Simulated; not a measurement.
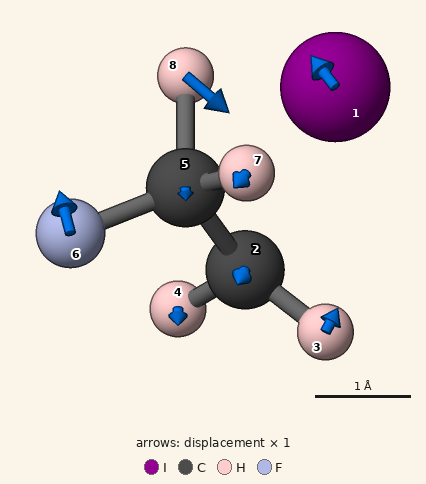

A saddle-point search of C₂H₄FI (coarse preliminary run). The starting structure is drawn; blue arrows show the displacements, at their true length. The two geometries are superimposed by the best rigid fit.

The picture is a ball-and-stick view, seen from a free direction.

The reaction that was planned forms I1–H8 and breaks I1–C2, C5–H8 (atoms numbered from 1 in input order).

These are results of an electronic-structure code, RKS PBE0-D4/def2-SVP, not measurements.

Input
```yaml
crystal:
  periodic: [false, false, false]
  atoms:
    - {symbol: I, position_ang: [-2.085514, -0.842479, 0.848477]}
    - {symbol: C, position_ang: [0.177844, -0.744157, -0.190603]}
    - {symbol: H, position_ang: [0.090887, -1.243801, -1.162354]}
    - {symbol: H, position_ang: [0.778709, -1.282021, 0.551352]}
    - {symbol: C, position_ang: [0.274858, 0.755762, -0.106080]}
    - {symbol: F, position_ang: [1.530225, 1.152580, 0.213437]}
    - {symbol: H, position_ang: [-0.071769, 1.271916, -1.016240]}
    - {symbol: H, position_ang: [-0.695139, 0.932200, 0.862112]}
basis:
  gaussian: {orbitals: def2-SVP}
hamiltonian: {xc: pbe0, dispersion: d4}
saddle:
  f_tol: 0.04
  max_steps: 70
  order_check: false
  mode_guess:
    - [-0.2914, 0.7477, 0.4229]
    - [0.9081, 0.0394, -0.4169]
    - [0.0000, 0.0000, 0.0000]
    - [0.0000, 0.0000, 0.0000]
    - [0.7020, -0.1277, -0.7007]
    - [0.0000, 0.0000, 0.0000]
    - [0.0000, 0.0000, 0.0000]
    - [-1.3187, -0.6595, 0.6946]
```

Question: What happened in the run?

Answer: The atom that moves furthest after the best rigid fit is H8 (0.62 Å). By element the largest moves are H 0.62 Å, F 0.54 Å, I 0.48 Å, C 0.25 Å. Near-neighbour distances that change, for instance: I1–C2 2.492 → 3.031 Å, I1–C5 3.006 → 3.281 Å, C5–H8 1.382 → 1.254 Å, I1–H8 2.255 → 2.147 Å. Bond angles that change, for instance: C2–C5–H8 97.0° → 86.9°, F6–C5–H8 116.6° → 109.2°, C2–C5–F6 111.4° → 118.3°. The search converged after 19 steps with a largest force component of 0.00074 eV/Å and a curvature of −19.27 eV/Å² along the mode that it followed. The run took about 4 core-minutes on a shared host.
